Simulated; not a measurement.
# Simulated STM of Pt(110)-(1x3)-Ge, hollow site, part 2 of 3

What would an STM show on Pt(110)-(1x3)-Ge, hollow site at several biases?

Plane-wave DFT, LDA, built-in PAW (the session's first sound run).

So far, work function, upper face (eV): step 2 (relaxation) 5.30.

## (3) Images and spectra

This step: plane-wave DFT, LDA, built-in PAW; Tersoff-Hamann images.

In the Tersoff-Hamann model the current follows the density of the states between the Fermi level and the bias, at the tip's place. That density is a faint tail, so the mesh is dense, empty bands are added and converged tightly, and narrow windows give the spectrum.

The input, input.yaml:

```yaml
crystal:
  lattice:
    - [11.76, 0.0, 0.0]
    - [0.0, 2.7718585823, 0.0]
    - [0.0, 0.0, 23.5700426489]
  atoms:
    - { symbol: Pt, position: [1.7e-09, 0.0, 0.3606272643] }
    - { symbol: Pt, position: [0.3333333317, 0.0, 0.3606272643] }
    - { symbol: Pt, position: [0.6666666667, 0.0, 0.3606272643] }
    - { symbol: Pt, position: [0.1666666667, 0.5, 0.4194277218] }
    - { symbol: Pt, position: [0.5000000017, 0.5, 0.4194277218] }
    - { symbol: Pt, position: [0.8333333317, 0.5, 0.4194277218] }
    - { symbol: Pt, position: [-0.0030069616, 0.0, 0.4769619948] }
    - { symbol: Pt, position: [0.3363402949, 0.0, 0.4769619948] }
    - { symbol: Pt, position: [0.6666666667, 0.0, 0.474293209] }
    - { symbol: Pt, position: [0.1666666667, 0.5, 0.5325334406] }
    - { symbol: Pt, position: [0.4953947441, 0.5, 0.5411698086] }
    - { symbol: Pt, position: [0.8379385892, 0.5, 0.5411698086] }
    - { symbol: Pt, position: [0.0062226348, 0.0, 0.5945871951] }
    - { symbol: Pt, position: [0.3271106986, 0.0, 0.5945871951] }
    - { symbol: Pt, position: [0.6666666667, 0.0, 0.5846380544] }
    - { symbol: Ge, position: [0.1666666667, 0.5, 0.6397087417] }
kpoints:
  mp_grid: { grid: [6, 22, 1] }
hamiltonian:
  xc: lda
scf:
  occupations: { method: fermi_dirac, width: 0.05 }
  convergence: { dr2_threshold: 1.0e-09 }
  n_extra_bands: 31
efield:
  axis: 3
  dipole_correction: true
  ramp_position: 0.97
  ramp_width: 0.06
output:
  band_densities:
    - { e_range: [-0.1, 0] }
    - { e_range: [-0.5, 0] }
    - { e_range: [-1.0, 0] }
    - { e_range: [0, 0.1] }
    - { e_range: [0, 0.5] }
    - { e_range: [0, 1.0] }
    - { e_range: [-2.0, -1.8] }
    - { e_range: [-1.8, -1.6] }
    - { e_range: [-1.6, -1.4] }
    - { e_range: [-1.4, -1.2] }
    - { e_range: [-1.2, -1.0] }
    - { e_range: [-1.0, -0.8] }
    - { e_range: [-0.8, -0.6] }
    - { e_range: [-0.6, -0.4] }
    - { e_range: [-0.4, -0.2] }
    - { e_range: [-0.2, 0.0] }
    - { e_range: [0.0, 0.2] }
    - { e_range: [0.2, 0.4] }
    - { e_range: [0.4, 0.6] }
    - { e_range: [0.6, 0.8] }
    - { e_range: [0.8, 1.0] }
    - { e_range: [1.0, 1.2] }
    - { e_range: [1.2, 1.4] }
    - { e_range: [1.4, 1.6] }
    - { e_range: [1.6, 1.8] }
    - { e_range: [1.8, 2.0] }
  band_residual_tolerance: 0.0001
  dos: { projected: true, e_range: [-5, 4] }
  write_potential: true
  write_density: true
  volumetric_format: npy
```

Started as:

```console
$ dft run input.yaml --threads 4 --pin off --max-ram 12288MiB --backend cpu --events-out ev --progress --plain --runs-dir out
```

Numbers of over 12 decimals in the logs are rounded to 6 here.

What it wrote:

```text
[...]
Crystal: 16 atoms, lattice volume = 768.314 Å³
Basis set: ecut = 420 eV, 15049 PW (Γ)
Bands: 173, of which v1, the nominal top of the filled ones, is band 142 counted from 1 (141 counted from 0)
Symmetry: 4 space group operations
[...]
k-points: 48 of 132
[...]
SCF iter   1: F=—  HF=-187882.187456 eV  |F-HF|=—  |Δ(HF+E_count)|=         —  Δρ=7.96e-3  dr2=2.29e0  ethr=1.77e-3  p=0.010 e·Å  D=2.35e-3 V/Å  ΔV_dip=-0.06 eV  dr2_dipole=3.50e-1  V_vac-E_F(+/−)=5.21/5.27 eV  ⟨swp⟩=7.8  Hψ=34546  notcnv=0  defer=495
[...]
SCF iter  15: F=-187882.089088 eV  HF=-187882.089088 eV  |F-HF|=8.15e-10  |Δ(HF+E_count)|=   1.98e-8  Δρ=2.02e-7  dr2=6.57e-10  ethr=1.00e-12  p=0.043 e·Å  D=1.01e-2 V/Å  ΔV_dip=-0.24 eV  dr2_dipole=7.39e-11  V_vac-E_F(+/−)=5.29/5.53 eV  ⟨swp⟩=19.4  Hψ=38404  notcnv=0
SCF 1 converged in 15 iterations: F = -187882.089088 eV  dr2 = 6.57e-10
[...]
SCF converged after 15 iterations
Free energy (F): -187882.089088 eV
[...]
Internal energy: -187881.866178 eV  (E = F + TS)
E sigma→0 (E₀):  -187881.977633 eV
Entropy (-TS):   -0.222910 eV (-13.932 meV/atom)
Fermi energy:    3.301402 eV
Dipole field:    D = 0.010109 V/Å  (p = 0.042922 e·Å, saw-weighted, corrected)
Work function:   Φ+ = 5.2912 eV   Φ− = 5.5295 eV
[...]
--- Band table (eV; the first three rows and the last of 48) ---
  k-point 0: bands = [... 138 lower, 2.9352, 2.9689, 2.9871, 3.1184, 3.1652, 3.2287, 3.2641, 3.3159, ... 27 higher]
  k-point 1: bands = [... 138 lower, 2.8605, 2.9387, 2.9462, 3.1140, 3.2117, 3.2325, 3.3527, 3.3874, ... 27 higher]
  k-point 2: bands = [... 138 lower, 2.8487, 2.9144, 2.9622, 3.0077, 3.1735, 3.1955, 3.2811, 3.3183, ... 27 higher]
  k-point 47: bands = [... 138 lower, 3.5288, 3.5473, 3.6327, 3.8548, 4.0023, 5.1623, 5.2152, 5.2510, ... 27 higher]
--- Band densities, each state counted as filled ---
  window                                       electrons  max residual (eV)  cut levels
  e_range: [-0.1, 0]                            3.166667             3.1e-6           0
  e_range: [-0.5, 0]                           13.909091             3.1e-6           0
  e_range: [-1, 0]                             26.015152             3.1e-6           0
  e_range: [0, 0.1]                             2.257576             6.1e-6           0
  e_range: [0, 0.5]                             9.136364             1.9e-5           0
  e_range: [0, 1]                              12.348485             4.9e-5           0
  e_range: [-2, -1.8]                           3.878788             1.9e-6           0
  e_range: [-1.8, -1.6]                         4.590909             1.7e-6           0
  e_range: [-1.6, -1.4]                         4.893939             1.7e-6           0
  e_range: [-1.4, -1.2]                         4.166667             1.6e-6           0
  e_range: [-1.2, -1]                           5.212121             1.8e-6           0
  e_range: [-1, -0.8]                           4.393939             1.8e-6           0
  e_range: [-0.8, -0.6]                         4.606061             1.7e-6           0
  e_range: [-0.6, -0.4]                         5.878788             1.7e-6           0
  e_range: [-0.4, -0.2]                         5.424242             2.0e-6           0
  e_range: [-0.2, 0]                            5.712121             3.1e-6           0
  e_range: [0, 0.2]                             5.166667             9.0e-6           0
  e_range: [0.2, 0.4]                           3.030303             1.0e-5           0
  e_range: [0.4, 0.6]                           1.621212             2.9e-5           0
  e_range: [0.6, 0.8]                           1.333333             2.8e-5           0
  e_range: [0.8, 1]                             1.196970             4.9e-5           0
  e_range: [1, 1.2]                             1.090909             3.3e-5           0
  e_range: [1.2, 1.4]                           0.863636             2.6e-5           0
  e_range: [1.4, 1.6]                           0.939394             2.5e-5           0
  e_range: [1.6, 1.8]                           0.727273             3.4e-5           0
  e_range: [1.8, 2]                             1.363636             3.5e-5           0
```

It took 6.8 min on 4 threads of Arm Neoverse V1, shared host; peak memory 6.8 GiB; 27 min of CPU time.

In the SCF lines HF is the Harris–Foulkes energy and dr2 the Hartree energy of the density residual, in eV; the loop may stop once dr2 is under the threshold and the program's other checks hold. Hψ counts applications of the Hamiltonian.

Numbers from this step:

* energy at zero smearing: -187881.9776 eV
* work function, upper face: 5.291 eV
* work function, lower face: 5.529 eV
* dipole along the normal: 0.04292 e·Å
* decay constant at -0.1 V: 1.279 Å⁻¹
* decay constant at -0.5 V: 1.316 Å⁻¹
* decay constant at -1 V: 1.342 Å⁻¹
* decay constant at +0.1 V: 1.263 Å⁻¹
* decay constant at +0.5 V: 1.228 Å⁻¹
* decay constant at +1 V: 1.217 Å⁻¹
* step between the vacuum levels: -0.2383 eV

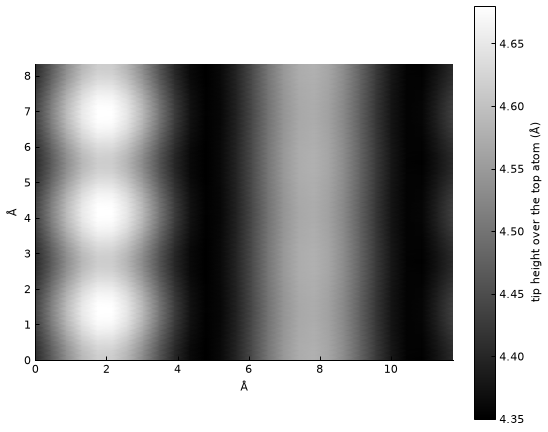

Tip height over the top atom over a1 and a2. Constant current at the density 8.801e-08 e/Å^3, sample bias +0.1 V. The cell is repeated, with its origin at the lower left corner.

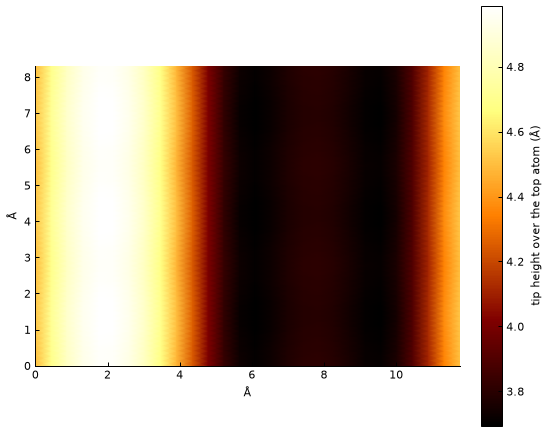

Tip height over the top atom over a1 and a2. Constant current at the density 2.454e-06 e/Å^3, sample bias +1 V. The cell is repeated, with its origin at the lower left corner.

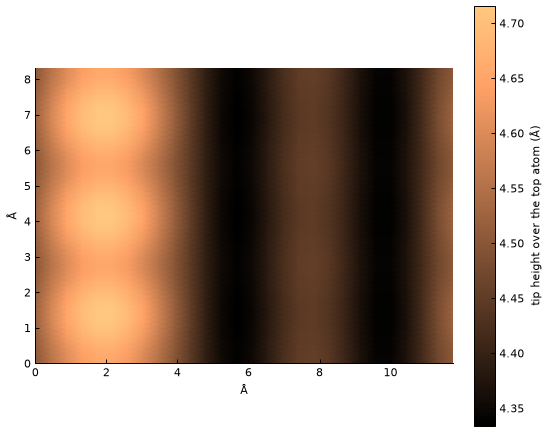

Tip height over the top atom over a1 and a2. Constant current at the density 9.466e-08 e/Å^3, sample bias -0.1 V. The cell is repeated, with its origin at the lower left corner.

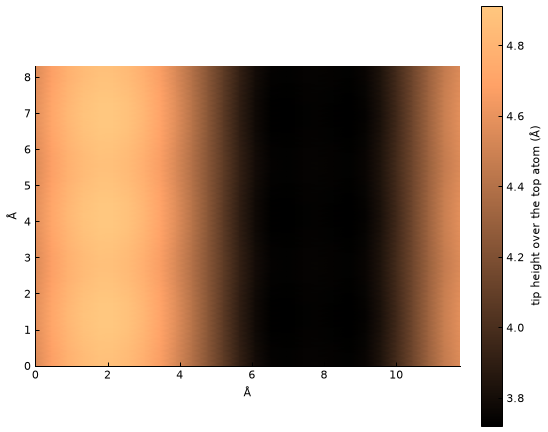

Tip height over the top atom over a1 and a2. Constant current at the density 1.121e-06 e/Å^3, sample bias -1 V. The cell is repeated, with its origin at the lower left corner.

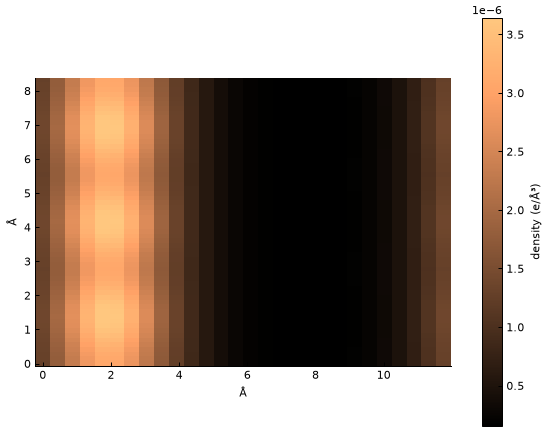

Density over a1 and a2. Constant height 4.5 Å over the top atom, sample bias -1 V. The cell is repeated, with its origin at the lower left corner.

Table of local density of states 4 A over the top atom by energy, zero at the Fermi level; values in e/(Å³ eV):

| energy (eV) | mean over the cell | over Ge (atom 16) | over Pt (atom 13) |
| --- | --- | --- | --- |
| -1.90 | 9.7e-7 | 2.0e-6 | 1.5e-6 |
| -1.70 | 1.1e-6 | 2.8e-6 | 1.5e-6 |
| -1.50 | 2.3e-6 | 6.9e-6 | 2.9e-6 |
| -1.30 | 1.4e-6 | 3.6e-6 | 1.8e-6 |
| -1.10 | 2.5e-6 | 1.1e-5 | 2.1e-6 |
| -0.90 | 2.6e-6 | 1.1e-5 | 2.5e-6 |
| -0.70 | 6.1e-6 | 2.3e-5 | 6.6e-6 |
| -0.50 | 5.9e-6 | 2.3e-5 | 6.0e-6 |
| -0.30 | 3.5e-6 | 1.2e-5 | 4.3e-6 |
| -0.10 | 3.4e-6 | 9.2e-6 | 3.6e-6 |
| -0.05 | 3.4e-6 | 7.3e-6 | 3.3e-6 |
| 0.05 | 3.1e-6 | 6.1e-6 | 2.4e-6 |
| 0.10 | 4.4e-6 | 1.3e-5 | 3.7e-6 |
| 0.30 | 1.1e-5 | 4.7e-5 | 8.5e-6 |
| 0.50 | 8.8e-6 | 3.6e-5 | 7.8e-6 |
| 0.70 | 9.8e-6 | 3.9e-5 | 9.3e-6 |
| 0.90 | 7.5e-6 | 2.8e-5 | 8.0e-6 |
| 1.10 | 7.1e-6 | 2.3e-5 | 8.2e-6 |
| 1.30 | 5.6e-6 | 1.4e-5 | 8.4e-6 |
| 1.50 | 8.5e-6 | 2.7e-5 | 1.0e-5 |
| 1.70 | 6.2e-6 | 1.5e-5 | 8.8e-6 |
| 1.90 | 1.3e-5 | 3.2e-5 | 1.6e-5 |

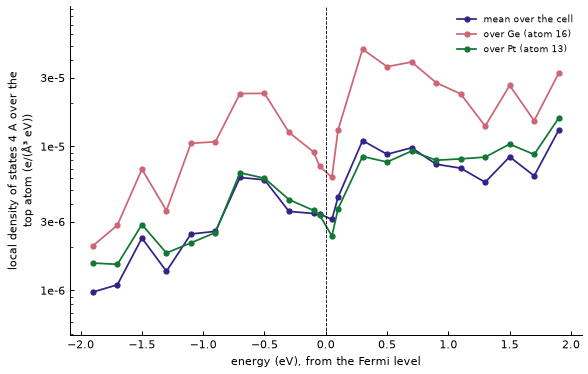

Local density of states 4 A over the top atom, plotted against energy.

States from -0.1 to 0 eV. The planar mean of the window's density by height over the top atom:

| height over the top atom (Å) | planar mean of the window's density (e/Å³) |
| --- | --- |
| 1.50 | 1.9e-4 |
| 1.75 | 1.0e-4 |
| 2.00 | 5.6e-5 |
| 2.25 | 3.0e-5 |
| 2.50 | 1.6e-5 |
| 2.75 | 8.4e-6 |
| 3.00 | 4.4e-6 |
| 3.25 | 2.3e-6 |
| 3.50 | 1.2e-6 |
| 3.75 | 6.4e-7 |
| 4.00 | 3.4e-7 |
| 4.25 | 1.8e-7 |
| 4.50 | 9.5e-8 |
| 4.75 | 5.0e-8 |
| 5.00 | 2.7e-8 |
| 5.25 | 1.4e-8 |
| 5.50 | 7.5e-9 |
| 5.75 | 4.0e-9 |
| 6.00 | 2.1e-9 |
| 6.25 | 1.2e-9 |
| 6.50 | 6.2e-10 |
| 6.75 | 3.4e-10 |

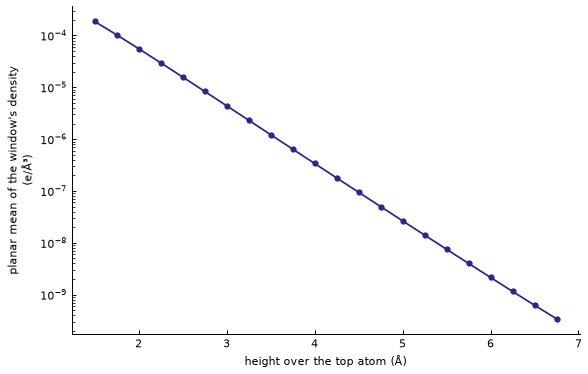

Planar mean of the window's density, plotted against height over the top atom.

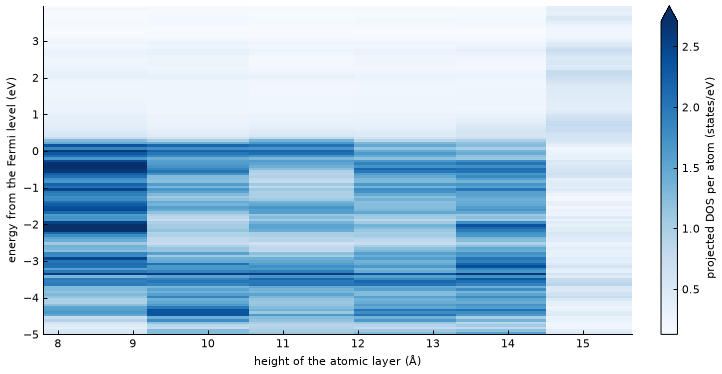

Projected DOS per atom over height of the atomic layer and energy from the Fermi level. Layers: Pt3 Pt3 Pt3 Pt3 Pt3 Ge from below.

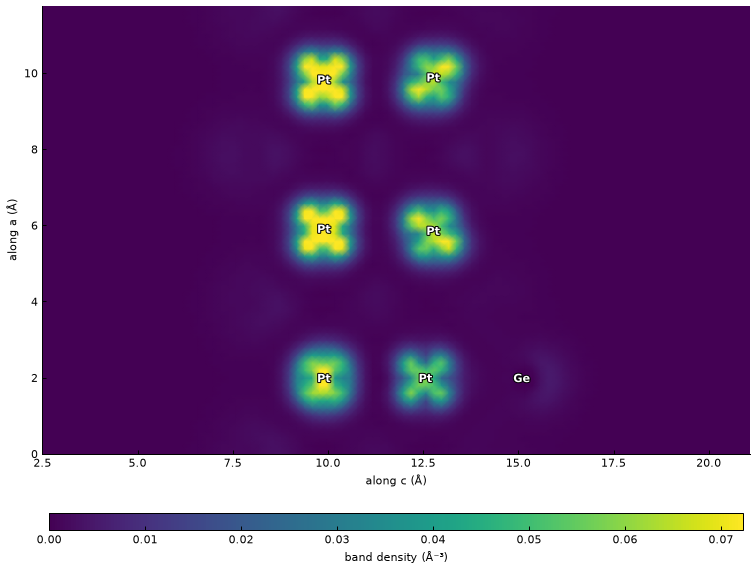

Band density in the ca plane at fractional y = 0.500, with atoms of Pt and Ge within 0.2 Å of it. The far vacuum is left out of the map.

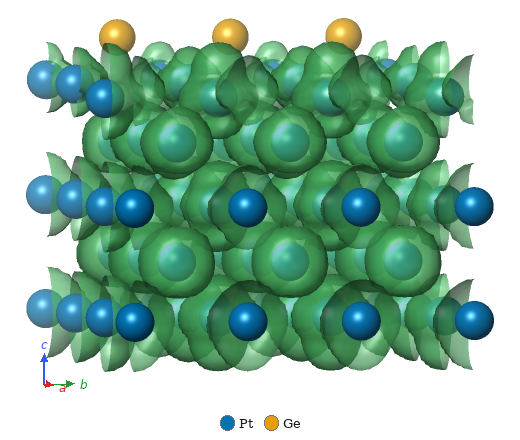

Surface of band density = 0.02 Å⁻³, which holds about 70 % of the integral of its size. 1×3×1 cells are drawn.

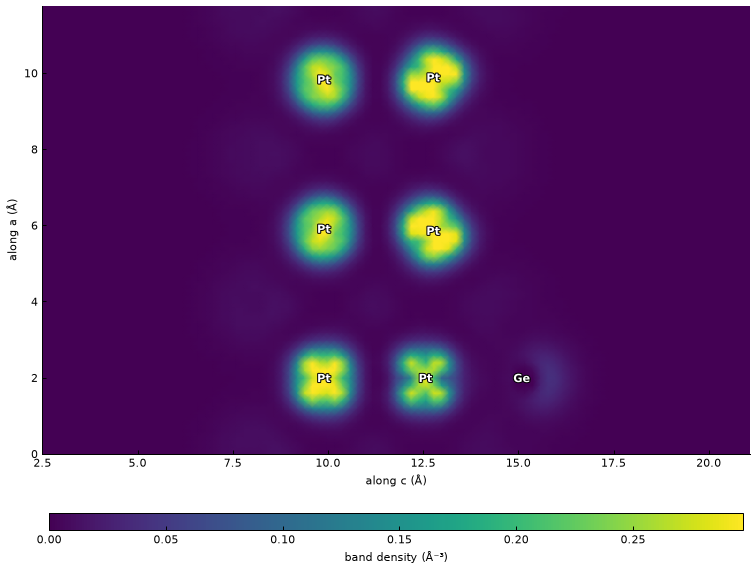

Band density in the ca plane at fractional y = 0.500, with atoms of Pt and Ge within 0.2 Å of it. The far vacuum is left out of the map.

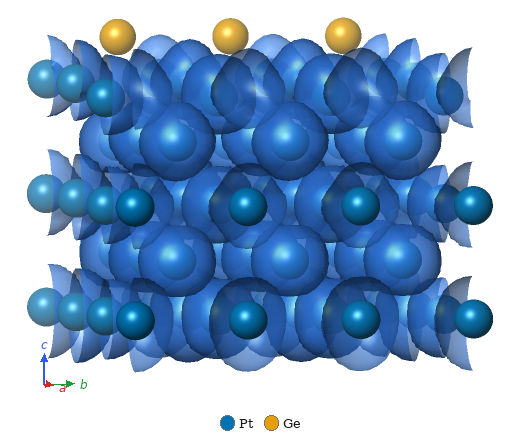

Surface of band density = 0.083 Å⁻³, which holds about 70 % of the integral of its size. 1×3×1 cells are drawn.

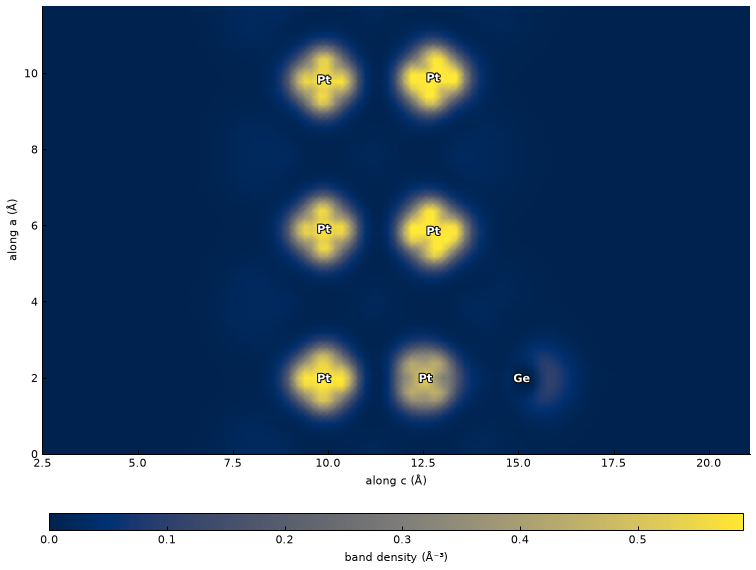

Band density in the ca plane at fractional y = 0.500, with atoms of Pt and Ge within 0.2 Å of it. The far vacuum is left out of the map.

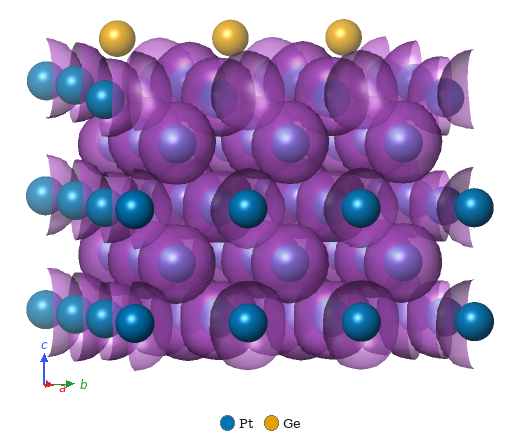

Surface of band density = 0.15 Å⁻³, which holds about 70 % of the integral of its size. 1×3×1 cells are drawn.

By hand: a state at energy E under a flat barrier decays with κ = 0.512 √(barrier in eV) Å⁻¹. For the window at +0.1 V the mean barrier is 5.29 − (+0.05) = 5.24 eV, so κ = 1.17 Å⁻¹ for states at the zone centre; the fit gives 1.26 Å⁻¹. It is larger, as for states with momentum along the surface, which decay faster.

Over the biases and setpoints the corrugation runs from 0.33 to 1.5 Å.

(Part 2 of 3 ends here.)

[Logs are printed without paths, hosts, clocks, repeated set-up lines and the standing remarks that a program may print on its own settings, such as how far it seeks lower states.]

[Hosts, paths, dates, database ids (printed as entryN), source tags and the programs' standing remarks are cut or masked in the printed files.]
